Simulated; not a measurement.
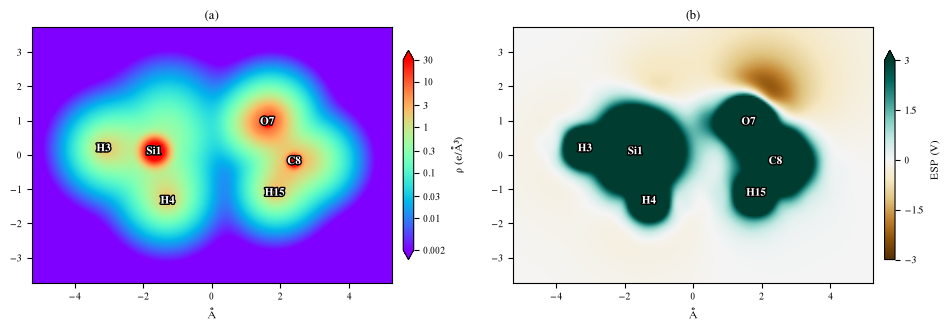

H6N2Si···CH4O. (a) electron density; (b) electrostatic potential on the plane of atoms H3, Si1 and H4.

The reactant side of a reaction path; geometry: PBE0-D4/def2-TZVP.

Method: RKS PBE0-D4/def2-TZVPP.

Input

```
crystal:
  periodic: [false, false, false]
  atoms:
    - {symbol: Si, position_ang: [-0.499653, -1.681058, 0.046710]}
    - {symbol: N, position_ang: [1.124719, -1.170172, 0.399207]}
    - {symbol: H, position_ang: [-0.705116, -3.149073, -0.108583]}
    - {symbol: H, position_ang: [-1.249593, -1.233868, 1.256836]}
    - {symbol: N, position_ang: [-0.921237, -0.990246, -1.447537]}
    - {symbol: H, position_ang: [0.876461, 0.718024, -0.158279]}
    - {symbol: O, position_ang: [0.491172, 1.536060, -0.521226]}
    - {symbol: C, position_ang: [0.086390, 2.349351, 0.550922]}
    - {symbol: H, position_ang: [1.859258, -1.487352, -0.218227]}
    - {symbol: H, position_ang: [1.430753, -1.230936, 1.359774]}
    - {symbol: H, position_ang: [-1.564512, -1.432357, -2.079889]}
    - {symbol: H, position_ang: [-0.831002, 0.006862, -1.584352]}
    - {symbol: H, position_ang: [-0.406482, 3.229646, 0.134803]}
    - {symbol: H, position_ang: [0.936221, 2.692078, 1.155314]}
    - {symbol: H, position_ang: [-0.627179, 1.843042, 1.214527]}
basis:
  gaussian: {orbitals: def2-TZVPP}
hamiltonian: {xc: pbe0, dispersion: d4}
output: {orbitals: {seedname: orbitals}}
```

Launched as:

```sh
dft run in.yaml --threads 8 --pin off --events-out ev --progress --plain --max-ram 19148MiB
```

Describe what can be read from this map.

Answer. The plane passes through Si, H, O and C nuclei.
C–O (1.41 Å): ρ at the midpoint is about 2.1 e/Å³, with its minimum of 1.8 e/Å³ about 0.5 Å from C.
C–H (1.10 Å): ρ at the midpoint is about 2 e/Å³.
Si–H (1.49 Å): ρ is about 0.81 e/Å³ halfway.
Outside the dense part of the complex the potential is most negative (−2.3 V) near O7.

Run time: the PBE0-D4/def2-TZVPP run behind this (15 atoms in its input) took 1.9 s of wall time on 8 threads of Arm Neoverse V2. The host was shared, so the time is rough. The program was a development build.
